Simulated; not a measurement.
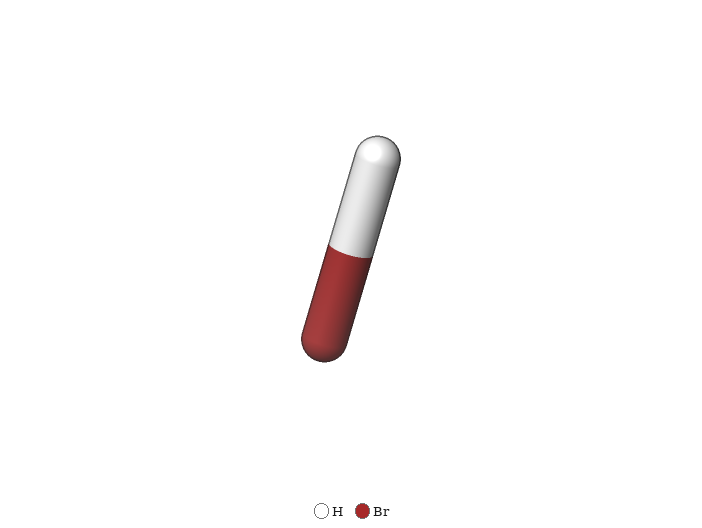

Stick drawing of a structure. Every bond is drawn as one stick, whatever its order.

The computed structure is the end point of a PBE0-D4/def2-TZVP optimisation.

> Count the atoms of each element.

HBr, 2 atoms: 1 hydrogen and 1 bromine.

> What is the point group of this geometry?

C∞v.

> How many bonds of each kind are drawn?

1 Br–H. Sticks follow a distance rule.

Timing: the PBE0-D4/def2-TZVP relaxation behind this (2 atoms in its input) took 0.9 s (wall time) on 4 threads of Arm Neoverse V2. The host was shared, and the program was a development build.
